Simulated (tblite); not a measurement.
Geometry relaxation, with input and output: SiH2Cl (charge −1)

The run: geometry relaxation of SiH2Cl, charge −1. Method and program: GFN2-xTB geometry optimisation, gas phase (tblite 0.8.0).

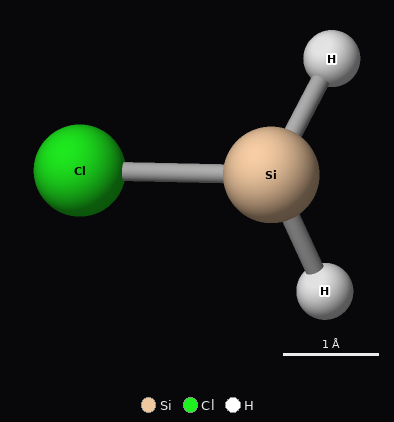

Fig. 1: The input geometry (ball-and-stick view, seen on its broad side). Bond lengths as drawn: Cl–Si 2.06 Å and H–Si 1.49 Å.

## The input
```
{"job": {"kind": "relax", "xc": "GFN2-xTB", "basis": "xTB"}, "charge": -1, "multiplicity": 1}
Si    -0.162700    -0.000600     0.392900
Cl     1.819600    -0.053300    -0.160400
H     -0.744200     1.267900    -0.127500
H     -0.860200    -1.180300    -0.197100
```

The first line tells a small driver script what to run in tblite; the rest is the geometry in Å.

Run on 1 CPU thread, shared host.

Run as:
```bash
OMP_NUM_THREADS=1 python <driver script> task.json out
```

## What the program printed
```
step      E/eV     max force
  0    -203.21612    2.362
  1    -203.31788    1.861
  2    -203.53163    0.677
  3    -203.57364    0.329
  4    -203.58025    0.289
  5    -203.58526    0.214
  6    -203.59102    0.177
  7    -203.59347    0.188
  8    -203.59528    0.179
  9    -203.59650    0.120
 10    -203.59702    0.049
 11    -203.59715    0.021
 12    -203.59717    0.020
 13    -203.59721    0.019
 14    -203.59727    0.022
 15    -203.59731    0.015
 16    -203.59732    0.005
```

## Trajectory as extended XYZ (Å, eV, eV/Å), 17 frames, from step=0 to step=16
```
4
Properties=species:S:1:pos:R:3:forces:R:3 step=0 energy=-203.21612
Si   -0.1627   -0.0006    0.3929   -1.5870   0.0040   1.7490
Cl    1.8196   -0.0533   -0.1604    0.9880  -0.0290  -0.7630
H    -0.7442    1.2679   -0.1275    0.2620  -0.3580  -0.5020
H    -0.8602   -1.1803   -0.1971    0.3360   0.3830  -0.4850
4
Properties=species:S:1:pos:R:3:forces:R:3 step=1 energy=-203.31788
Si   -0.1853   -0.0005    0.4179   -1.0660   0.0000   1.5260
Cl    1.8337   -0.0537   -0.1713    0.5830  -0.0190  -0.5940
H    -0.7404    1.2627   -0.1347    0.2090  -0.3120  -0.4710
H    -0.8554   -1.1748   -0.2041    0.2730   0.3310  -0.4610
4
Properties=species:S:1:pos:R:3:forces:R:3 step=2 energy=-203.53163
Si   -0.2576   -0.0005    0.5195   -0.1730   0.0120   0.6540
Cl    1.8737   -0.0550   -0.2111   -0.0680  -0.0050  -0.1760
H    -0.7264    1.2419   -0.1659    0.0980  -0.2940  -0.2390
H    -0.8372   -1.1527   -0.2346    0.1430   0.2870  -0.2390
4
Properties=species:S:1:pos:R:3:forces:R:3 step=3 energy=-203.57364
Si   -0.2935   -0.0003    0.5780    0.0120   0.0160   0.1140
Cl    1.8902   -0.0557   -0.2325   -0.1770  -0.0040  -0.0170
H    -0.7181    1.2264   -0.1847    0.0600  -0.3190  -0.0510
H    -0.8261   -1.1368   -0.2530    0.1050   0.3070  -0.0470
4
Properties=species:S:1:pos:R:3:forces:R:3 step=4 energy=-203.58025
Si   -0.3055    0.0001    0.5982    0.0700   0.0120  -0.0500
Cl    1.8932   -0.0560   -0.2397   -0.1900  -0.0040   0.0310
H    -0.7144    1.2161   -0.1913    0.0380  -0.2850   0.0060
H    -0.8207   -1.1266   -0.2595    0.0810   0.2770   0.0130
4
Properties=species:S:1:pos:R:3:forces:R:3 step=5 energy=-203.58526
Si   -0.3113    0.0005    0.6091    0.1180   0.0020  -0.0930
Cl    1.8911   -0.0562   -0.2433   -0.1820  -0.0030   0.0540
H    -0.7114    1.2041   -0.1950    0.0140  -0.2040   0.0150
H    -0.8159   -1.1147   -0.2629    0.0510   0.2060   0.0250
4
Properties=species:S:1:pos:R:3:forces:R:3 step=6 energy=-203.59102
Si   -0.3118    0.0011    0.6152    0.1740  -0.0160  -0.0280
Cl    1.8821   -0.0566   -0.2444   -0.1490  -0.0030   0.0610
H    -0.7082    1.1856   -0.1978   -0.0250  -0.0370  -0.0210
H    -0.8096   -1.0964   -0.2652    0.0000   0.0560  -0.0110
4
Properties=species:S:1:pos:R:3:forces:R:3 step=7 energy=-203.59347
Si   -0.3050    0.0011    0.6120    0.1750  -0.0190   0.0660
Cl    1.8733   -0.0567   -0.2417   -0.1160  -0.0040   0.0450
H    -0.7080    1.1778   -0.1977   -0.0370   0.0520  -0.0580
H    -0.8078   -1.0885   -0.2647   -0.0210  -0.0290  -0.0530
4
Properties=species:S:1:pos:R:3:forces:R:3 step=8 energy=-203.59528
Si   -0.2944    0.0007    0.6070    0.1280  -0.0120   0.1240
Cl    1.8640   -0.0568   -0.2374   -0.0750  -0.0040   0.0190
H    -0.7092    1.1749   -0.1975   -0.0310   0.0820  -0.0700
H    -0.8079   -1.0851   -0.2642   -0.0220  -0.0660  -0.0730
4
Properties=species:S:1:pos:R:3:forces:R:3 step=9 energy=-203.59650
Si   -0.2842    0.0002    0.6049    0.0490   0.0010   0.1100
Cl    1.8560   -0.0570   -0.2337   -0.0340  -0.0050  -0.0050
H    -0.7108    1.1749   -0.1984   -0.0110   0.0600  -0.0490
H    -0.8086   -1.0844   -0.2649   -0.0040  -0.0560  -0.0570
4
Properties=species:S:1:pos:R:3:forces:R:3 step=10 energy=-203.59702
Si   -0.2803    0.0000    0.6072   -0.0010   0.0070   0.0480
Cl    1.8528   -0.0571   -0.2329   -0.0170  -0.0050  -0.0090
H    -0.7114    1.1757   -0.1999    0.0050   0.0250  -0.0160
H    -0.8087   -1.0848   -0.2665    0.0130  -0.0270  -0.0230
4
Properties=species:S:1:pos:R:3:forces:R:3 step=11 energy=-203.59715
Si   -0.2806    0.0001    0.6099   -0.0130   0.0060   0.0030
Cl    1.8525   -0.0573   -0.2335   -0.0170  -0.0050  -0.0050
H    -0.7112    1.1761   -0.2010    0.0100   0.0070   0.0030
H    -0.8082   -1.0852   -0.2677    0.0190  -0.0090  -0.0020
4
Properties=species:S:1:pos:R:3:forces:R:3 step=12 energy=-203.59717
Si   -0.2811    0.0002    0.6107   -0.0110   0.0050  -0.0060
Cl    1.8523   -0.0574   -0.2338   -0.0170  -0.0040  -0.0030
H    -0.7110    1.1761   -0.2011    0.0090   0.0050   0.0060
H    -0.8077   -1.0853   -0.2680    0.0190  -0.0060   0.0030
4
Properties=species:S:1:pos:R:3:forces:R:3 step=13 energy=-203.59721
Si   -0.2821    0.0006    0.6116   -0.0080   0.0000  -0.0170
Cl    1.8514   -0.0577   -0.2343   -0.0150  -0.0040   0.0010
H    -0.7103    1.1765   -0.2012    0.0070   0.0040   0.0080
H    -0.8064   -1.0856   -0.2683    0.0160   0.0000   0.0090
4
Properties=species:S:1:pos:R:3:forces:R:3 step=14 energy=-203.59727
Si   -0.2831    0.0010    0.6121   -0.0030  -0.0050  -0.0210
Cl    1.8494   -0.0582   -0.2347   -0.0100  -0.0030   0.0030
H    -0.7094    1.1772   -0.2011    0.0020   0.0030   0.0070
H    -0.8044   -1.0864   -0.2685    0.0110   0.0050   0.0110
4
Properties=species:S:1:pos:R:3:forces:R:3 step=15 energy=-203.59731
Si   -0.2835    0.0014    0.6116    0.0000  -0.0070  -0.0130
Cl    1.8471   -0.0587   -0.2347   -0.0030  -0.0020   0.0030
H    -0.7086    1.1782   -0.2006   -0.0020   0.0030   0.0020
H    -0.8024   -1.0872   -0.2684    0.0050   0.0060   0.0080
4
Properties=species:S:1:pos:R:3:forces:R:3 step=16 energy=-203.59732
Si   -0.2833    0.0013    0.6108    0.0010  -0.0040  -0.0030
Cl    1.8461   -0.0589   -0.2345    0.0010  -0.0010   0.0010
H    -0.7084    1.1787   -0.2003   -0.0030   0.0020   0.0000
H    -0.8019   -1.0875   -0.2681    0.0020   0.0040   0.0030
```

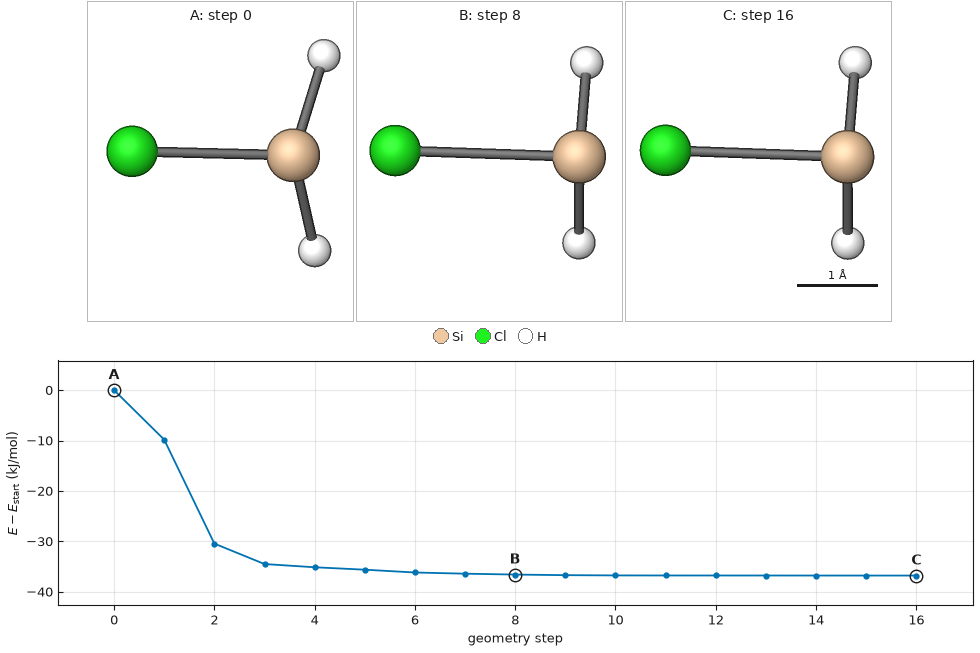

Fig. 2: Frames of the relaxation (ball-and-stick view, seen at a tilt) above the curves, on which the letters mark them (steps are counted from 0).

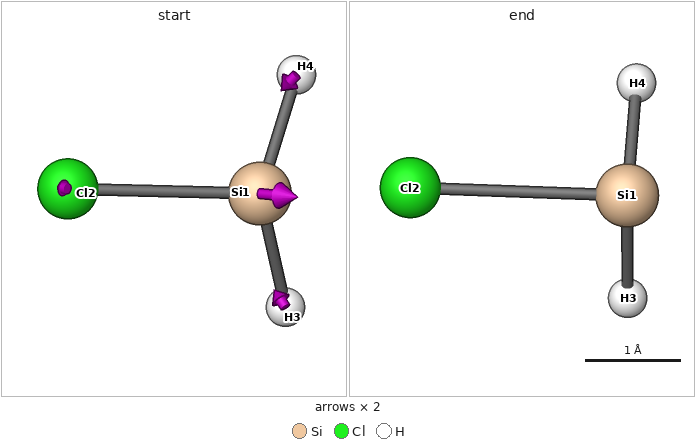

Fig. 3: Before (left) and after (right) the relaxation, at one scale (ball-and-stick view, seen at a tilt). The pink arrows give the displacements, magnified 2 times. The energy falls by 36.8 kJ/mol in 16 geometry steps. Largest force component: 1.7 eV/Å at the start, 0.004 eV/Å at the end. Si1 moves most after the best rigid fit: 0.25 Å. Largest moves by element: Si 0.25 Å, H 0.13 Å, Cl 0.08 Å. Among the contacts that change: Si1–Cl2 2.059 → 2.292 Å. Among the angles that change: Cl2–Si1–H4 108.9° → 95.0°, Cl2–Si1–H3 107.7° → 94.9°, H3–Si1–H4 110.7° → 99.0°. (Atoms are counted from 1 in the order of the input.)

## Key numbers

```tsv
quantity	value
outcome	converged
total energy	−203.5973 eV
peak memory	0.42 GiB
```

A run of the GFN2-xTB geometry optimisation behind this (4 atoms in its input) took 0.04 s of wall time on one thread of Arm Neoverse V2. The machine was shared with other jobs, which can slow a run.
